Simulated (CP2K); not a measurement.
# CH5As (methylarsine): IPEA1-xTB

What is the energy change on altering one bond length of CH5As (methylarsine) at IPEA1-xTB? 

The calculation is run with CP2K 2026.2.

## Step 1: The structure to begin with

CH5As has 7 atoms, charge 0, and is taken as a singlet. SMILES: `C[AsH2]`. Geometry: a GFN2-xTB relaxation, a rough one for these elements and not checked as a minimum.

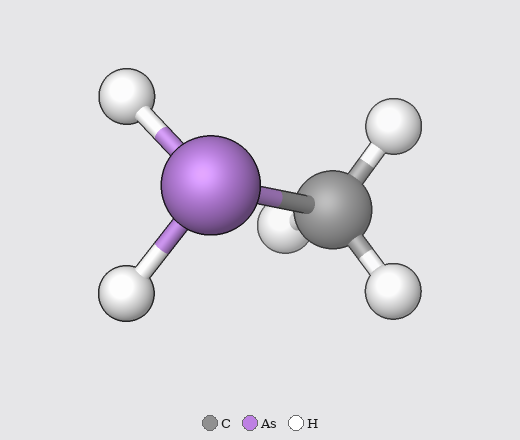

Viewed from a chosen angle; carbon grey, arsenic purple, hydrogen white.

## Step 2: Energy and forces at IPEA1-xTB

Contents of molecule.pdb:

```
HETATM    1 C    MOL A   1      -0.061  -0.736  -0.242  1.00  0.00           C
HETATM    2 As   MOL A   1       0.727   0.822   0.680  1.00  0.00          AS
HETATM    3 H    MOL A   1      -0.260  -1.525   0.483  1.00  0.00           H
HETATM    4 H    MOL A   1       0.647  -1.125  -0.974  1.00  0.00           H
HETATM    5 H    MOL A   1      -0.989  -0.484  -0.750  1.00  0.00           H
HETATM    6 H    MOL A   1      -0.573   1.285   1.272  1.00  0.00           H
HETATM    7 H    MOL A   1       0.509   1.763  -0.470  1.00  0.00           H
END
```

Contents of job.inp:

```
&GLOBAL
  PROJECT job
  RUN_TYPE ENERGY_FORCE
  PRINT_LEVEL MEDIUM
&END GLOBAL

&FORCE_EVAL
  METHOD QS
  &DFT
    &QS
      METHOD XTB
      EPS_DEFAULT 1.0E-10
      &XTB
        GFN_TYPE TBLITE
        &TBLITE
          METHOD IPEA1
        &END TBLITE
        CHECK_ATOMIC_CHARGES F
      &END XTB
    &END QS
    &POISSON
      PERIODIC NONE
      POISSON_SOLVER ANALYTIC
    &END POISSON
    ! SCF settings
    &SCF
      SCF_GUESS ATOMIC
      EPS_SCF 1.0E-06
      MAX_SCF 150
      ADDED_MOS 2
      &DIAGONALIZATION
        ALGORITHM STANDARD
      &END DIAGONALIZATION
      &MIXING
        METHOD DIRECT_P_MIXING
        ALPHA 0.4
      &END MIXING
      &SMEAR ON
        METHOD FERMI_DIRAC
        ELECTRONIC_TEMPERATURE [K] 300
      &END SMEAR
    &END SCF
    &PRINT
      &MOMENTS
        PERIODIC F
        REFERENCE COM
        MAX_MOMENT 1
      &END MOMENTS
      &MO ON
        ENERGIES T
        OCCUPATION_NUMBERS T
        NDIGITS 6
        &EACH
          QS_SCF 0
        &END EACH
        ADD_LAST NUMERIC
      &END MO
      &HIRSHFELD OFF
      &END HIRSHFELD
    &END PRINT
  &END DFT
  ! atoms, cell and kinds
  &SUBSYS
    &CELL
      ABC 13.7 15.3 14.2
      PERIODIC NONE
    &END CELL
    &TOPOLOGY
      COORD_FILE_NAME molecule.pdb
      COORD_FILE_FORMAT PDB
      CONN_FILE_FORMAT OFF
      &CENTER_COORDINATES
      &END CENTER_COORDINATES
    &END TOPOLOGY
  &END SUBSYS
  &PRINT
    &FORCES ON
    &END FORCES
  &END PRINT
&END FORCE_EVAL
```

Started as:

```
$ OMP_NUM_THREADS=1 cp2k.psmp job.inp > job.out
```

Standard output (excerpt; [...] marks lines left out):

```text
CP2K| version string:                                       CP2K version 2026.2
[...]
 GLOBAL| Method name                                                        CP2K
[...]
 GLOBAL| Run type                                                   ENERGY_FORCE
[...]
                             - Atoms:                                          7
[...]
                             - Spherical basis functions:                     24
[...]
 Number of electrons:                                                         14
[...]
  *** SCF run converged in     9 steps ***
[...]
  Fermi energy:                                                -0.25302815876958
[...]
 TB_DIPOLE| Moment [Debye]         -0.21134158      -0.32638708      -0.22139023
 TB_DIPOLE| Derivative [a.u.]       0.00000000       0.00000000       0.00000000
[...]
 ENERGY| Total FORCE_EVAL ( QS ) energy [hartree]             -8.045092185659284
 FORCES| Atomic forces [hartree/bohr]
 FORCES|   Atom     x               y               z               |f|
 FORCES|      1  3.39562690E-03 -4.12008830E-03  1.07162428E-03   5.44552920E-03
 FORCES|      2 -1.32682169E-02  1.44692254E-02 -4.59180526E-03   2.01615658E-02
 FORCES|      3 -3.35146045E-04 -2.71282691E-04 -3.41421515E-04   5.49987110E-04
 FORCES|      4 -4.97489342E-04 -1.46865123E-05 -2.93915818E-05   4.98573168E-04
 FORCES|      5 -3.31832866E-03  5.86438758E-04 -1.95658710E-03   3.89659449E-03
 FORCES|      6  9.83023251E-03 -4.12663327E-03 -1.77714025E-03   1.08083672E-02
 FORCES|      7  4.19332154E-03 -6.52297333E-03  7.62472142E-03   1.08751783E-02
 FORCES| Sum    -1.16226473E-16  1.99493200E-17  4.94396191E-17
 FORCES| Total atomic force                                       1.27870420E-16
[...]
```

It took 0.42 s on 1 thread of Arm Neoverse N1, shared host; peak memory 0.14 GiB.

## Step 3: The distorted shape

Contents of molecule.pdb:

```
HETATM    1 C    MOL A   1      -0.017  -0.924  -0.012  1.00  0.00           C
HETATM    2 As   MOL A   1       0.771   0.633   0.910  1.00  0.00          AS
HETATM    3 H    MOL A   1      -0.217  -1.713   0.713  1.00  0.00           H
HETATM    4 H    MOL A   1       0.690  -1.313  -0.744  1.00  0.00           H
HETATM    5 H    MOL A   1      -0.945  -0.672  -0.520  1.00  0.00           H
HETATM    6 H    MOL A   1      -0.530   1.097   1.503  1.00  0.00           H
HETATM    7 H    MOL A   1       0.509   1.763  -0.470  1.00  0.00           H
END
```

Contents of gas.inp:

```
&GLOBAL
    PROJECT_NAME gas
    RUN_TYPE ENERGY_FORCE
    PRINT_LEVEL MEDIUM
&END GLOBAL

&FORCE_EVAL
    METHOD QS
    &DFT
        &QS
            METHOD XTB
            EPS_DEFAULT 1.0E-10
            &XTB
                GFN_TYPE TBLITE
                &TBLITE
                    METHOD IPEA1
                &END TBLITE
                CHECK_ATOMIC_CHARGES F
            &END XTB
        &END QS
        &POISSON
            PERIODIC NONE
            POISSON_SOLVER ANALYTIC
        &END POISSON
        &SCF
            SCF_GUESS ATOMIC
            EPS_SCF 1.0E-06
            MAX_SCF 150
            ADDED_MOS 2
            &DIAGONALIZATION
                ALGORITHM STANDARD
            &END DIAGONALIZATION
            &MIXING
                METHOD DIRECT_P_MIXING
                ALPHA 0.4
            &END MIXING
            &SMEAR ON
                METHOD FERMI_DIRAC
                ELECTRONIC_TEMPERATURE [K] 300
            &END SMEAR
        &END SCF
        &PRINT
            &MOMENTS
                PERIODIC F
                REFERENCE COM
                MAX_MOMENT 1
            &END MOMENTS
            &MO ON
                ENERGIES T
                OCCUPATION_NUMBERS T
                NDIGITS 6
                &EACH
                    QS_SCF 0
                &END EACH
                ADD_LAST NUMERIC
            &END MO
            &HIRSHFELD OFF
            &END HIRSHFELD
        &END PRINT
    &END DFT
    &SUBSYS
        &CELL
            ABC 13.7 15.5 14.2
            PERIODIC NONE
        &END CELL
        &TOPOLOGY
            COORD_FILE_NAME molecule.pdb
            COORD_FILE_FORMAT PDB
            CONN_FILE_FORMAT OFF
            &CENTER_COORDINATES
            &END CENTER_COORDINATES
        &END TOPOLOGY
    &END SUBSYS
    &PRINT
        &FORCES ON
        &END FORCES
    &END PRINT
&END FORCE_EVAL
```

Started as:

```
$ OMP_NUM_THREADS=1 cp2k.psmp -i gas.inp -o gas.out
```

Standard output (excerpt; [...] marks lines left out):

```text
CP2K| version string:                                       CP2K version 2026.2
[...]
 GLOBAL| Method name                                                        CP2K
[...]
 GLOBAL| Run type                                                   ENERGY_FORCE
[...]
                             - Atoms:                                          7
[...]
                             - Spherical basis functions:                     24
[...]
 Number of electrons:                                                         14
[...]
  *** SCF run converged in    10 steps ***
[...]
  Fermi energy:                                                -0.27196470253622
[...]
 TB_DIPOLE| Moment [Debye]         -0.22521307      -0.62370274       0.01697590
 TB_DIPOLE| Derivative [a.u.]       0.00000000       0.00000000       0.00000000
[...]
 ENERGY| Total FORCE_EVAL ( QS ) energy [hartree]             -8.019444013329798
 FORCES| Atomic forces [hartree/bohr]
 FORCES|   Atom     x               y               z               |f|
 FORCES|      1  2.82363436E-03 -2.57048829E-03 -6.53991432E-04   3.87401934E-03
 FORCES|      2 -1.98703485E-02  4.87480806E-02 -4.74868461E-02   7.08957451E-02
 FORCES|      3 -6.28121579E-05 -7.68802053E-05  6.53176321E-04   6.60677863E-04
 FORCES|      4 -1.01813543E-04 -2.29795169E-04 -1.90945555E-04   3.15645406E-04
 FORCES|      5 -3.21974627E-03  4.57665850E-04 -1.57043307E-03   3.61143795E-03
 FORCES|      6  1.00797334E-02 -2.93747020E-03 -4.03940980E-03   1.12492928E-02
 FORCES|      7  1.03513527E-02 -4.33911126E-02  5.32884497E-02   6.94953094E-02
 FORCES| Sum     7.97972799E-17 -3.46944695E-17  1.87350135E-16
 FORCES| Total atomic force                                       2.06570534E-16
[...]
```

It took 0.42 s on 1 thread of Arm Neoverse N1, shared host; peak memory 0.14 GiB.

## Step 4: Results

Level: IPEA1-xTB.

| quantity | value |
| --- | --- |
| first shape: total energy | -8.04509 Eh |
| first shape: dipole moment (from atomic charges alone) | 0.45 D |
| first shape: HOMO energy | -11.46 eV |
| first shape: LUMO energy | -5.97 eV |
| first shape: HOMO–LUMO gap | 5.49 eV |
| first shape: largest force on an atom | 1.037 eV/Å |
| distorted shape: total energy | -8.01944 Eh |
| distorted shape: dipole moment (from atomic charges alone) | 0.66 D |
| distorted shape: HOMO energy | -11.60 eV |
| distorted shape: LUMO energy | -6.49 eV |
| distorted shape: HOMO–LUMO gap | 5.11 eV |
| distorted shape: largest force on an atom | 3.646 eV/Å |
| energy change with the As2–H7 bond stretched from 1.502 to 1.803 Å | 0.698 eV |

What this shows: With the As2–H7 bond stretched from 1.502 to 1.803 Å the energy rises by 0.70 eV (16.1 kcal/mol). The first shape isn't relaxed at this level, so the change isn't measured from a minimum. The largest force (first shape) is 1.04 eV/Å: the shape isn't a stationary point for this species at this level. The dipole (first shape) comes from point charges on the atoms alone, without atomic dipoles, so it is partial. The dipole (distorted shape) comes from point charges on the atoms alone, without atomic dipoles, so it is partial.
